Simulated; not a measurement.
# CsSc2: a trial structure relaxed, part 2 of 3

Aim: relax a trial structure of CsSc2 and see where it ends.

DFT PBE, scalar-relativistic, plane waves, PAW. Earlier steps stand in the parts before.

### Step 4. Final relaxation

input.yaml

```yaml
crystal:
  lattice:
    - [0.0, 3.50321777, 3.50321777]
    - [3.50321777, 0.0, 3.50321777]
    - [3.50321777, 3.50321777, 0.0]
  atoms:
    - { symbol: Cs, position: [0.0, 0.0, 0.0] }
    - { symbol: Sc, position: [0.25, 0.25, 0.25] }
    - { symbol: Sc, position: [0.75, 0.75, 0.75] }
basis:
  ecutwfc: 420
kpoints:
  mp_grid: { grid: [12, 12, 12] }
hamiltonian:
  xc: pbe
scf:
  occupations: { method: gaussian, width: 0.1 }
output:
  forces: true
  stress: true
  eigenvalues: true
relax:
  adjacent_minimum: "off"
  f_tol: 0.01
  max_steps: 80
  cell: { stress_tol: 0.05 }
```

Started as:

```console
dft run input.yaml --threads 1 --pin off --max-ram 2048MiB --backend cpu --events-out ev --progress --plain --runs-dir out
```

What it wrote:

```text
Warning: RAYON_NUM_THREADS=1 ignored (pool sized by the plan → 1); use --threads N
Engine: dft, aarch64-unknown-linux-gnu
Pseudopotentials: kind: paw
Pseudopotential: Cs, paw, valence charge 9, recommended cutoff 420 eV (normal), Cs.paw
Pseudopotential: Sc, paw, valence charge 11, recommended cutoff 420 eV (normal), Sc.paw
Functional definition: PBE
  parameter kappa = 0.804
  parameter beta = 0.06672455060314922
  exchange = pbe_x(kappa = kappa, mu = beta*pi^2/3)
  correlation = pbe_c(beta = beta)
Crystal: 3 atoms, lattice volume = 85.987 Å³
Basis set: ecut = 420 eV, 1687 PW (Γ), exchange–correlation on 72×72×72 points (8 copies of the dense FFT grid, shifted against one another)
Bands: 20, of which v1, the nominal top of the filled ones, is band 16 counted from 1 (15 counted from 0)
Symmetry: 48 space group operations
Space group: Fm-3m (ITA 225), of the structure as read, at distance tolerance 4.4e-5 Å
k-points: 72 of 1728
Non-local potential: Cs, projectors of the file, l = 0: 3, l = 1: 2, l = 2: 2, l = 3: 2
Non-local potential: Sc, projectors of the file, l = 0: 3, l = 1: 2, l = 2: 3, l = 3: 1
PAW form: soft (Blöchl's): semilocal exchange-correlation on the pseudo side does not see the compensation charge
PAW one-centre angular grid: Cs, 194 points (default); XC on 64 Gauss nodes
PAW one-centre angular grid: Sc, 590 points (default); XC on 64 Gauss nodes
Initial density: superposition of atomic densities (neutral atoms: chi_scale 0, normalization atom), corrected by the library's trained network
Initial wavefunctions: pseudopotential atomic-orbital guess
Functional: x = pbe(κ = 0.804, μ = 0.2195149727645171), c = pbe(β = 0.06672455060314922)
SCF iter   1: F=—  HF=-9937.745501 eV  |F-HF|=—  |Δ(HF+E_count)|=         —  Δρ=6.78e-3  dr2=1.03e-1  ethr=1.77e-3  ⟨swp⟩=4.7  Hψ=6664  notcnv=0
preconditioner: auto → Kerker (q_TF=auto, 2.302 Å⁻¹)  [metal: Δε(μ)=0.010 eV  Ē_g=6.228 eV  σ=0.100 eV  W_gap=0.06  n_scr=14 (ndim 8)  ℏωp=14.4 eV  f_vac=0.000  D(μ)=2.87/eV (n_scr^D=14)]
SCF iter   2: F=—  HF=-9937.728129 eV  |F-HF|=—  |Δ(HF+E_count)|=   1.74e-2  Δρ=4.77e-3  dr2=5.62e-2  ethr=3.32e-4  ⟨swp⟩=1.1  Hψ=2026  notcnv=0  defer=2
SCF iter   3: F=—  HF=-9937.708721 eV  |F-HF|=—  |Δ(HF+E_count)|=   1.94e-2  Δρ=1.21e-3  dr2=3.64e-3  ethr=1.81e-4  ⟨swp⟩=2.0  Hψ=1859  notcnv=0  defer=3
SCF iter   4: F=—  HF=-9937.707657 eV  |F-HF|=—  |Δ(HF+E_count)|=   1.06e-3  Δρ=3.84e-4  dr2=1.87e-4  ethr=1.17e-5  ⟨swp⟩=2.0  Hψ=1663  notcnv=0  defer=4
SCF iter   5: F=—  HF=-9937.707650 eV  |F-HF|=—  |Δ(HF+E_count)|=   7.33e-6  Δρ=1.54e-4  dr2=2.90e-5  ethr=6.05e-7  ⟨swp⟩=2.1  Hψ=2009  notcnv=0  defer=3
SCF iter   6: F=—  HF=-9937.707651 eV  |F-HF|=—  |Δ(HF+E_count)|=   1.34e-6  Δρ=3.96e-5  dr2=1.73e-6  ethr=9.34e-8  ⟨swp⟩=2.0  Hψ=1687  notcnv=0  defer=8
SCF iter   7: F=-9937.707653 eV  HF=-9937.707653 eV  |F-HF|=3.51e-8  |Δ(HF+E_count)|=   1.30e-6  Δρ=9.63e-6  dr2=6.16e-8  ethr=3.23e-10  ⟨swp⟩=4.5  Hψ=6405  notcnv=0
SCF 1 converged in 7 iterations: F = -9937.707653 eV  dr2 = 6.16e-8
relax step   1: F+E_penalty+E_count = -9937.70765283 eV  Δ(F+E_penalty+E_count) = +0.000e0 eV  max|allowed force component| = 1.850e-17 eV/Å  Δτ_max = 0.0000 Å  P = +3.850 GPa  Ω = 85.987 Å³  (7 SCF iters, dr2 threshold 1.00e-7 eV, accepted)
Crystal: 3 atoms, lattice volume = 95.245 Å³
Basis set: ecut = 420 eV, 1837 PW (Γ), exchange–correlation on 72×72×72 points (8 copies of the dense FFT grid, shifted against one another)
Initial density: handed on by an earlier stage of this run
Initial wavefunctions: those handed on with the density
iter 1 solved again at ethr=2.80e-4 eV; its pass at ethr=3.10e-3 eV (dr2=8.66e-2 eV) is discarded
SCF iter   1: F=—  HF=-9937.878457 eV  |F-HF|=—  |Δ(HF+E_count)|=         —  Δρ=6.48e-3  dr2=8.87e-2  ethr=2.80e-4  ⟨swp⟩=1.0  Hψ=9165  notcnv=0
preconditioner: auto → Kerker (q_TF=auto, 2.263 Å⁻¹)  [metal: Δε(μ)=0.010 eV  Ē_g=6.080 eV  σ=0.100 eV  W_gap=0.06  n_scr=14 (ndim 8)  ℏωp=13.7 eV  f_vac=0.000  D(μ)=3.65/eV (n_scr^D=26)]
SCF iter   2: F=—  HF=-9937.861230 eV  |F-HF|=—  |Δ(HF+E_count)|=   1.72e-2  Δρ=3.39e-3  dr2=2.79e-2  ethr=2.80e-4  ⟨swp⟩=2.0  Hψ=1902  notcnv=0
SCF iter   3: F=—  HF=-9937.852587 eV  |F-HF|=—  |Δ(HF+E_count)|=   8.64e-3  Δρ=6.47e-4  dr2=6.18e-4  ethr=8.99e-5  ⟨swp⟩=2.0  Hψ=1912  notcnv=0
SCF iter   4: F=—  HF=-9937.852444 eV  |F-HF|=—  |Δ(HF+E_count)|=   1.43e-4  Δρ=1.97e-4  dr2=4.95e-5  ethr=1.99e-6  ⟨swp⟩=2.0  Hψ=1974  notcnv=0
SCF iter   5: F=—  HF=-9937.852438 eV  |F-HF|=—  |Δ(HF+E_count)|=   6.02e-6  Δρ=5.12e-5  dr2=4.67e-6  ethr=1.60e-7  ⟨swp⟩=2.8  Hψ=2070  notcnv=0
SCF iter   6: F=—  HF=-9937.852439 eV  |F-HF|=—  |Δ(HF+E_count)|=   7.57e-7  Δρ=1.46e-5  dr2=5.79e-7  ethr=1.51e-8  ⟨swp⟩=2.0  Hψ=1665  notcnv=0
SCF iter   7: F=-9937.852439 eV  HF=-9937.852439 eV  |F-HF|=7.41e-9  |Δ(HF+E_count)|=   1.92e-8  Δρ=4.34e-6  dr2=3.37e-8  ethr=9.68e-10  ⟨swp⟩=6.1  Hψ=6028  notcnv=0
SCF 2 converged in 7 iterations: F = -9937.852439 eV  dr2 = 3.37e-8
relax step   2: F+E_penalty+E_count = -9937.85243872 eV  Δ(F+E_penalty+E_count) = -1.448e-1 eV  max|allowed force component| = 9.560e-17 eV/Å  Δτ_max = 0.0000 Å  P = +1.414 GPa  Ω = 95.245 Å³  energy of the carried Pulay correction = -7.613e-4 eV  (7 SCF iters, dr2 threshold 3.00e-7 eV, accepted)
Crystal: 3 atoms, lattice volume = 101.581 Å³
Basis set: ecut = 420 eV, 1989 PW (Γ), exchange–correlation on 72×72×72 points (8 copies of the dense FFT grid, shifted against one another)
iter 1 solved again at ethr=8.35e-5 eV; its pass at ethr=3.10e-3 eV (dr2=2.59e-2 eV) is discarded
SCF iter   1: F=—  HF=-9937.893745 eV  |F-HF|=—  |Δ(HF+E_count)|=         —  Δρ=3.42e-3  dr2=2.66e-2  ethr=8.35e-5  ⟨swp⟩=1.1  Hψ=9074  notcnv=0
preconditioner: auto → Kerker (q_TF=auto, 2.239 Å⁻¹)  [metal: Δε(μ)=0.006 eV  Ē_g=5.900 eV  σ=0.100 eV  W_gap=0.03  n_scr=14 (ndim 8)  ℏωp=13.3 eV  f_vac=0.000  D(μ)=3.89/eV (n_scr^D=26)]
SCF iter   2: F=—  HF=-9937.888553 eV  |F-HF|=—  |Δ(HF+E_count)|=   5.19e-3  Δρ=1.80e-3  dr2=8.44e-3  ethr=8.35e-5  ⟨swp⟩=1.9  Hψ=1622  notcnv=0
SCF iter   3: F=—  HF=-9937.885890 eV  |F-HF|=—  |Δ(HF+E_count)|=   2.66e-3  Δρ=3.48e-4  dr2=2.12e-4  ethr=2.72e-5  ⟨swp⟩=2.0  Hψ=1913  notcnv=0
SCF iter   4: F=—  HF=-9937.885829 eV  |F-HF|=—  |Δ(HF+E_count)|=   6.10e-5  Δρ=1.10e-4  dr2=1.60e-5  ethr=6.84e-7  ⟨swp⟩=2.0  Hψ=1979  notcnv=0
SCF iter   5: F=—  HF=-9937.885831 eV  |F-HF|=—  |Δ(HF+E_count)|=   1.90e-6  Δρ=2.77e-5  dr2=1.42e-6  ethr=5.15e-8  ⟨swp⟩=2.9  Hψ=2218  notcnv=0
SCF iter   6: F=-9937.885831 eV  HF=-9937.885831 eV  |F-HF|=3.04e-8  |Δ(HF+E_count)|=   3.04e-7  Δρ=7.96e-6  dr2=1.78e-7  ethr=9.68e-10  ⟨swp⟩=6.4  Hψ=6918  notcnv=0
SCF 3 converged in 6 iterations: F = -9937.885831 eV  dr2 = 1.78e-7
relax step   3: F+E_penalty+E_count = -9937.88583101 eV  Δ(F+E_penalty+E_count) = -3.339e-2 eV  max|allowed force component| = 1.449e-16 eV/Å  Δτ_max = 0.0000 Å  P = +0.335 GPa  Ω = 101.581 Å³  energy of the carried Pulay correction = -1.215e-3 eV  (6 SCF iters, dr2 threshold 3.00e-7 eV, accepted)
Crystal: 3 atoms, lattice volume = 104.291 Å³
Basis set: ecut = 420 eV, 2085 PW (Γ), exchange–correlation on 72×72×72 points (8 copies of the dense FFT grid, shifted against one another)
iter 1 solved again at ethr=9.58e-6 eV; its pass at ethr=3.10e-3 eV (dr2=2.97e-3 eV) is discarded
SCF iter   1: F=—  HF=-9937.888919 eV  |F-HF|=—  |Δ(HF+E_count)|=         —  Δρ=1.19e-3  dr2=3.35e-3  ethr=9.58e-6  ⟨swp⟩=1.7  Hψ=9262  notcnv=0
preconditioner: auto → Kerker (q_TF=auto, 2.229 Å⁻¹)  [metal: Δε(μ)=0.018 eV  Ē_g=5.791 eV  σ=0.100 eV  W_gap=0.10  n_scr=14 (ndim 8)  ℏωp=13.1 eV  f_vac=0.000  D(μ)=4.09/eV (n_scr^D=26)]
SCF iter   2: F=—  HF=-9937.888266 eV  |F-HF|=—  |Δ(HF+E_count)|=   6.53e-4  Δρ=6.42e-4  dr2=1.10e-3  ethr=9.58e-6  ⟨swp⟩=2.0  Hψ=1602  notcnv=0
SCF iter   3: F=—  HF=-9937.887913 eV  |F-HF|=—  |Δ(HF+E_count)|=   3.53e-4  Δρ=1.28e-4  dr2=2.77e-5  ethr=3.54e-6  ⟨swp⟩=2.0  Hψ=1911  notcnv=0
SCF iter   4: F=—  HF=-9937.887900 eV  |F-HF|=—  |Δ(HF+E_count)|=   1.27e-5  Δρ=4.30e-5  dr2=2.38e-6  ethr=8.94e-8  ⟨swp⟩=2.0  Hψ=1985  notcnv=0
iter 5 did not close the SCF: its close was put off for the readings that it lacked (scf_convergence_deferred on its scf_iter line)
SCF iter   5: F=-9937.887900 eV  HF=-9937.887900 eV  |F-HF|=2.40e-8  |Δ(HF+E_count)|=   2.96e-7  Δρ=1.03e-5  dr2=1.89e-7  ethr=7.67e-9  ⟨swp⟩=2.9  Hψ=2532  notcnv=0
SCF iter   6: F=-9937.887900 eV  HF=-9937.887900 eV  |F-HF|=3.59e-9  |Δ(HF+E_count)|=   5.10e-8  Δρ=2.83e-6  dr2=2.38e-8  ethr=6.10e-10  ⟨swp⟩=2.8  Hψ=5203  notcnv=0
SCF 4 converged in 6 iterations: F = -9937.887900 eV  dr2 = 2.38e-8
relax step   4: F+E_penalty+E_count = -9937.88790041 eV  Δ(F+E_penalty+E_count) = -2.069e-3 eV  max|allowed force component| = 1.326e-16 eV/Å  Δτ_max = 0.0000 Å  P = -0.062 GPa  Ω = 104.291 Å³  energy of the carried Pulay correction = -1.395e-3 eV  (6 SCF iters, dr2 threshold 2.80e-7 eV, accepted)
Crystal: 3 atoms, lattice volume = 103.857 Å³
iter 1 solved again at ethr=2.25e-7 eV; its pass at ethr=3.10e-3 eV (dr2=6.97e-5 eV) is discarded
SCF iter   1: F=—  HF=-9937.888044 eV  |F-HF|=—  |Δ(HF+E_count)|=         —  Δρ=1.83e-4  dr2=7.88e-5  ethr=2.25e-7  ⟨swp⟩=2.0  Hψ=9018  notcnv=0
preconditioner: auto → Kerker (q_TF=auto, 2.230 Å⁻¹)  [metal: Δε(μ)=0.009 eV  Ē_g=5.772 eV  σ=0.100 eV  W_gap=0.05  n_scr=14 (ndim 8)  ℏωp=13.1 eV  f_vac=0.000  D(μ)=4.07/eV (n_scr^D=26)]
SCF iter   2: F=—  HF=-9937.888022 eV  |F-HF|=—  |Δ(HF+E_count)|=   2.19e-5  Δρ=1.00e-4  dr2=2.65e-5  ethr=2.25e-7  ⟨swp⟩=1.9  Hψ=1590  notcnv=0
SCF iter   3: F=—  HF=-9937.888013 eV  |F-HF|=—  |Δ(HF+E_count)|=   9.08e-6  Δρ=1.97e-5  dr2=5.59e-7  ethr=8.55e-8  ⟨swp⟩=2.0  Hψ=1916  notcnv=0
SCF iter   4: F=—  HF=-9937.888015 eV  |F-HF|=—  |Δ(HF+E_count)|=   1.95e-6  Δρ=6.34e-6  dr2=5.40e-8  ethr=1.80e-9  ⟨swp⟩=2.0  Hψ=1979  notcnv=0
iter 5 did not close the SCF: its close was put off for the readings that it lacked (scf_convergence_deferred on its scf_iter line)
SCF iter   5: F=-9937.888015 eV  HF=-9937.888015 eV  |F-HF|=7.71e-10  |Δ(HF+E_count)|=   2.78e-9  Δρ=1.41e-6  dr2=2.74e-9  ethr=1.74e-10  ⟨swp⟩=2.4  Hψ=2141  notcnv=0
SCF iter   6: F=-9937.888015 eV  HF=-9937.888015 eV  |F-HF|=1.46e-11  |Δ(HF+E_count)|=   1.07e-9  Δρ=3.40e-7  dr2=2.61e-10  ethr=8.83e-12  ⟨swp⟩=2.0  Hψ=4500  notcnv=0
SCF 5 converged in 6 iterations: F = -9937.888015 eV  dr2 = 2.61e-10
relax step   5: F+E_penalty+E_count = -9937.88801495 eV  Δ(F+E_penalty+E_count) = -1.145e-4 eV  max|allowed force component| = 9.252e-17 eV/Å  Δτ_max = 0.0000 Å  P = -0.001 GPa  Ω = 103.857 Å³  energy of the carried Pulay correction = -1.366e-3 eV  (6 SCF iters, dr2 threshold 9.69e-9 eV, accepted)
Initial wavefunctions: pseudopotential atomic-orbital guess (no wavefunctions were taken with the density)
iter 1 solved again at ethr=1.05e-7 eV; its pass at ethr=3.10e-3 eV (dr2=3.24e-5 eV) is discarded
SCF iter   1: F=—  HF=-9937.889183 eV  |F-HF|=—  |Δ(HF+E_count)|=         —  Δρ=1.52e-4  dr2=3.09e-6  ethr=1.05e-7  ⟨swp⟩=3.9  Hψ=10802  notcnv=0
preconditioner: auto → Kerker (q_TF=auto, 2.230 Å⁻¹)  [metal: Δε(μ)=0.008 eV  Ē_g=5.777 eV  σ=0.100 eV  W_gap=0.04  n_scr=14 (ndim 8)  ℏωp=13.1 eV  f_vac=0.000  D(μ)=4.07/eV (n_scr^D=26)]
SCF iter   2: F=—  HF=-9937.889181 eV  |F-HF|=—  |Δ(HF+E_count)|=   1.95e-6  Δρ=7.99e-5  dr2=8.43e-7  ethr=9.97e-9  ⟨swp⟩=1.6  Hψ=2105  notcnv=0
SCF iter   3: F=—  HF=-9937.889183 eV  |F-HF|=—  |Δ(HF+E_count)|=   1.95e-6  Δρ=4.39e-6  dr2=3.94e-9  ethr=2.72e-9  ⟨swp⟩=2.0  Hψ=2561  notcnv=0
SCF iter   4: F=—  HF=-9937.889183 eV  |F-HF|=—  |Δ(HF+E_count)|=   3.23e-9  Δρ=4.40e-7  dr2=1.48e-10  ethr=1.27e-11  ⟨swp⟩=2.0  Hψ=2416  notcnv=0
iter 5 did not close the SCF: its close was put off for the readings that it lacked (scf_convergence_deferred on its scf_iter line)
SCF iter   5: F=-9937.889183 eV  HF=-9937.889183 eV  |F-HF|=9.09e-12  |Δ(HF+E_count)|=  1.84e-10  Δρ=6.87e-8  dr2=1.27e-11  ethr=1.00e-12  ⟨swp⟩=2.0  Hψ=1638  notcnv=0
SCF iter   6: F=-9937.889183 eV  HF=-9937.889183 eV  |F-HF|=1.82e-12  |Δ(HF+E_count)|=  1.82e-12  Δρ=3.30e-8  dr2=3.21e-12  ethr=1.00e-12  ⟨swp⟩=4.0  Hψ=5671  notcnv=0
SCF 6 converged in 6 iterations: F = -9937.889183 eV  dr2 = 3.21e-12
relax step   6: F+E_penalty+E_count = -9937.88918289 eV  Δ(F+E_penalty+E_count) = -1.168e-3 eV  max|allowed force component| = 1.234e-16 eV/Å  Δτ_max = 0.0000 Å  P = +0.000 GPa  Ω = 103.857 Å³  stress off target by 3.43e-4 GPa  SCF on the basis re-selected at this cell (its energy is not comparable with the rows above)  (6 SCF iters)
basis re-selected at this cell: Δ(F+E_penalty+E_count) = -1.168e-3 eV, ΔP = +0.002 GPa vs the last step (what re-selecting the basis moved, of the pressure what is left beyond the Pulay correction that the steps carried, after the strain that the cell walked since its last selection, with what the two solves' SCF thresholds leave and, on support functions, any second-order correction that the steps lacked; it is no measure of the basis error at this ecutwfc). This SCF's stress stands 3.43e-4 GPa from its target on what of the cell is left free (relax.cell.stress_tol is 5.00e-2 GPa) and its largest allowed force component is 1.23e-16 eV/Å (relax.f_tol is 1.00e-2 eV/Å): within both
SCF converged after 6 iterations
Free energy (F): -9937.889183 eV
Harris-Foulkes:  -9937.889183 eV  (|F-HF|=1.82e-12)
Internal energy: -9937.868847 eV  (E = F + TS)
E sigma→0 (E₀):  -9937.879015 eV
Entropy (-TS):   -0.020336 eV (-6.779 meV/atom)
Fermi energy:    7.431008 eV
--- Per-component energies (eV) ---
  E_band       = -426.692288
  E_kinetic    = 663.405375
  E_local      = -2251.034684  (includes V_loc(G=0)·N_el)
  E_nonlocal   = 201.095098
  E_hartree    = 798.550213
  E_xc         = -381.132873
  E_vxc        = -382.690580  (∫ρ·V_xc dr)
  E_paw        = -6978.905180  (= ΣΔE_a)
  E_vpaw       = -254.567882  (= ΣTr[D̂ρ^β])
  E_aug_tail   = 0.000017  (compensation charges beyond the density's cutoff)
  E_ewald      = -1989.846812
  E_smearing   = -0.020336  (= −TS)
  E_closure    = 0.000000  (closes the sum)
  Σ components = -9937.889183   (vs F -9937.889183, Δ=0.00e0)
--- Forces (eV/Å), atoms counted from 1 ---
  atom   1  Cs    -0.00000000    -0.00000000     0.00000000
  atom   2  Sc    -0.00000000    -0.00000000    -0.00000000
  atom   3  Sc     0.00000000     0.00000000     0.00000000
  max |Σ_I F_I| component: 1.85e-17 eV/Å
--- Stress (GPa, compression-positive) ---
        0.000343      -0.000000      -0.000000
       -0.000000       0.000343      -0.000000
       -0.000000      -0.000000       0.000343
  P = ⅓ Tr σ = 0.0003 GPa (0.003 kbar)
--- Band table (eV; the first three rows and the last of 72) ---
  k-point 0: bands = ["-42.7740", "-42.7636", "-21.4247", "-21.4247", "-21.4247", "-21.3815", "-21.3815", "-21.3815", "-15.3234", "-2.3984", "-2.3984", "-2.3984", "4.2970", "6.8068", "6.8068", "8.4369", "8.4369", "8.4369", "8.4871", "8.4871"]
  k-point 1: bands = ["-42.7738", "-42.7638", "-21.4241", "-21.4239", "-21.4239", "-21.3827", "-21.3823", "-21.3823", "-15.3214", "-2.4161", "-2.3986", "-2.3986", "4.3929", "6.8264", "6.8264", "8.2218", "8.3350", "8.3350", "8.5763", "8.5763"]
  k-point 2: bands = ["-42.7733", "-42.7643", "-21.4225", "-21.4219", "-21.4219", "-21.3860", "-21.3845", "-21.3845", "-15.3161", "-2.4630", "-2.3993", "-2.3993", "4.6638", "6.8852", "6.8852", "8.0147", "8.2090", "8.2090", "8.5377", "8.6570"]
  k-point 71: bands = ["-42.7687", "-42.7687", "-21.4426", "-21.4347", "-21.4041", "-21.4041", "-21.3741", "-21.3735", "-15.2849", "-2.5467", "-2.5467", "-2.4251", "6.4369", "6.6623", "6.6623", "8.0634", "8.0634", "8.1468", "8.4185", "8.4709"]
--- Relaxed structure (5 steps of the walk, 5 accepted, 1 SCFs on fresh bases) ---
  F+E_penalty+E_count = -9937.88918289 eV   max|allowed force component| = 1.234e-16 eV/Å   (the final SCF, on the basis selected at the relaxed cell)
  cell:  # Å, volume = 103.8566 Å³
    - [-2.7515013598111955e-33, 3.730794758652381, 3.730794758652381]
    - [3.730794758652381, 3.5667650435026776e-34, 3.730794758652381]
    - [3.730794758652381, 3.730794758652381, 5.09537203289559e-34]
  atoms:
    - { symbol: Cs, position: [5.909922894163324e-34, -8.750350951823216e-34, -3.7108818172653437e-34] }
    - { symbol: Sc, position: [0.25, 0.25, 0.25] }
    - { symbol: Sc, position: [0.75, 0.75, 0.75] }
```

Run time: 46 s. Hardware: 1 thread of Arm Neoverse V2, shared host; peak memory 0.45 GiB.

Relaxation path:

| step | energy from step 1 (eV/cell) | largest force component (eV/Å) | pressure (GPa) | volume (Å³) |
| --- | --- | --- | --- | --- |
| 1 | 0.0000 | 0.0000 | 3.85 | 85.99 |
| 2 | -0.1448 | 0.0000 | 1.41 | 95.24 |
| 3 | -0.1782 | 0.0000 | 0.33 | 101.58 |
| 4 | -0.1802 | 0.0000 | -0.06 | 104.29 |
| 5 | -0.1804 | 0.0000 | 0.00 | 103.86 |
| 6 | -0.1815 | 0.0000 | 0.00 | 103.86 |

Step 1 is the start. Step 6 repeats the geometry before it on a plane-wave basis chosen anew for that cell, so its energy need not be comparable with the rows above.

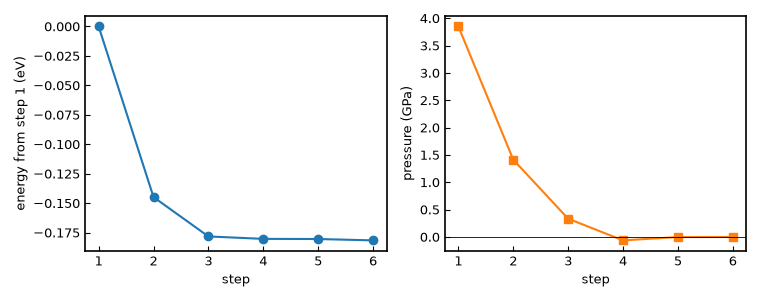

Energy and pressure along the relaxation.

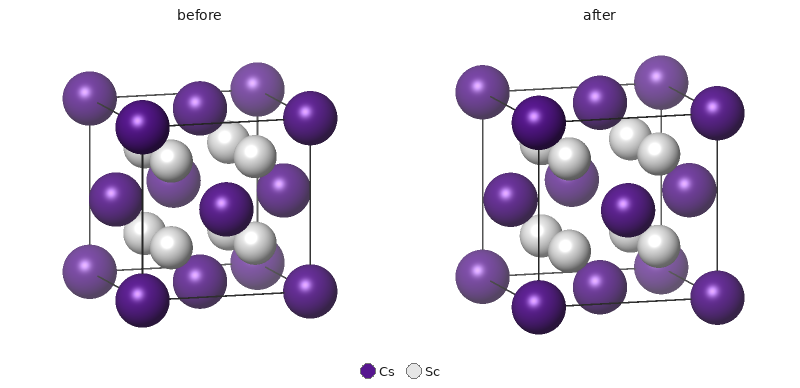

Before and after, at one scale.

Lengths and angles in the start's conventional setting:

|  | before | after | change |
| --- | --- | --- | --- |
| a (Å) | 7.006 | 7.462 | +6.5 % |
| b (Å) | 7.006 | 7.462 | +6.5 % |
| c (Å) | 7.006 | 7.462 | +6.5 % |
| volume (Å³/atom) | 28.66 | 34.62 | +20.8 % |
| shortest distance (Å) | 3.034 | 3.231 | +6.5 % |
| space group (0.01 Å) | Fm-3m | Fm-3m | same |

The run keeps the 48 symmetry operations of the start, so it could not have lowered the symmetry.

(Continued in part 3 of 3.)
